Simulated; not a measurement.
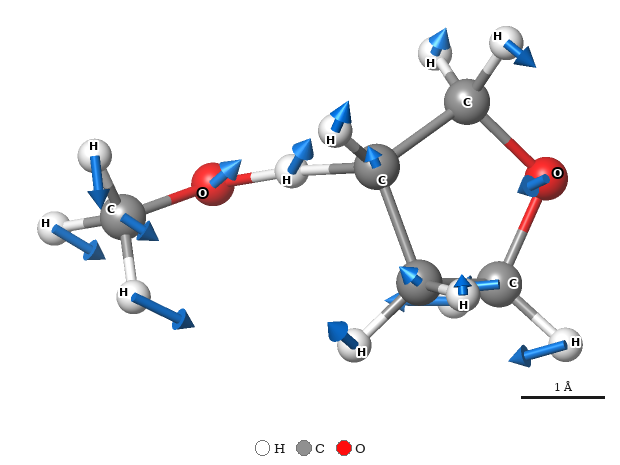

This is a saddle-point search of C$_{5}$H$_{11}$O$_{2}$ (multiplicity 2) (coarse preliminary run). The starting structure is drawn; blue arrows show the displacements, magnified 3 times. The two geometries are superimposed by the best rigid fit.

A ball-and-stick model, seen face on.

The reaction that was planned forms H1–O7 and breaks H1–C2 (atoms numbered from 1 in input order).

These are results of UKS PBE0-D4/def2-SVP, not measurements.

Input
```yaml
crystal:
  periodic: [false, false, false]
  atoms:
    - {symbol: H, position_ang: [-0.503301, 0.768741, -0.002382]}
    - {symbol: C, position_ang: [0.548152, 0.155406, 0.676146]}
    - {symbol: C, position_ang: [0.463656, -1.299830, 0.297169]}
    - {symbol: C, position_ang: [1.233872, -1.294088, -1.019269]}
    - {symbol: O, position_ang: [2.270537, -0.358144, -0.827871]}
    - {symbol: C, position_ang: [1.805310, 0.674940, 0.011688]}
    - {symbol: O, position_ang: [-1.520579, 1.224921, -0.621044]}
    - {symbol: C, position_ang: [-2.612387, 1.031396, 0.201818]}
    - {symbol: H, position_ang: [0.343063, 0.451489, 1.714737]}
    - {symbol: H, position_ang: [-0.569532, -1.672199, 0.206606]}
    - {symbol: H, position_ang: [0.980271, -1.921896, 1.052229]}
    - {symbol: H, position_ang: [0.563881, -0.987410, -1.848089]}
    - {symbol: H, position_ang: [1.686784, -2.263534, -1.277323]}
    - {symbol: H, position_ang: [2.592737, 0.918847, 0.749472]}
    - {symbol: H, position_ang: [1.606311, 1.600524, -0.565604]}
    - {symbol: H, position_ang: [-2.558121, 1.575929, 1.167859]}
    - {symbol: H, position_ang: [-3.495826, 1.429934, -0.335783]}
    - {symbol: H, position_ang: [-2.834930, -0.035124, 0.419539]}
basis:
  gaussian: {orbitals: def2-SVP}
magnetization: {spin_polarized: true, initial_magnetization: 1}
hamiltonian: {xc: pbe0, dispersion: d4}
saddle:
  f_tol: 0.04
  max_steps: 70
  order_check: false
  mode_guess:
    - [-1.5523, 0.7979, -0.9721]
    - [0.7545, -0.4401, 0.4869]
    - [0.0000, 0.0000, 0.0000]
    - [0.0000, 0.0000, 0.0000]
    - [0.0000, 0.0000, 0.0000]
    - [0.0000, 0.0000, 0.0000]
    - [0.7978, -0.3578, 0.4852]
    - [0.0000, 0.0000, 0.0000]
    - [0.0000, 0.0000, 0.0000]
    - [0.0000, 0.0000, 0.0000]
    - [0.0000, 0.0000, 0.0000]
    - [0.0000, 0.0000, 0.0000]
    - [0.0000, 0.0000, 0.0000]
    - [0.0000, 0.0000, 0.0000]
    - [0.0000, 0.0000, 0.0000]
    - [0.0000, 0.0000, 0.0000]
    - [0.0000, 0.0000, 0.0000]
    - [0.0000, 0.0000, 0.0000]
```

What happened in the run?

Answer. The search converged after 22 steps with a largest force component of 0.0082 eV/Å and a curvature of −9.98 eV/Å² along the mode that it followed. The largest move after the best rigid fit is that of H18, 0.31 Å. By element the largest moves are H 0.31 Å, C 0.20 Å, O 0.18 Å. Some distances before and after: H1–C2 1.394 → 1.234 Å, H1–O7 1.275 → 1.289 Å, C2–C3 1.506 → 1.511 Å, C2–C6 1.514 → 1.518 Å. Bond angles that change, for instance: H1–C2–H9 101.6° → 105.0°.

The run behind this (18 atoms in its input) took 3.6 min of wall time on one NVIDIA H100 GPU, with 4 threads (processor not recorded). The GPU was shared, and the program was a development build.
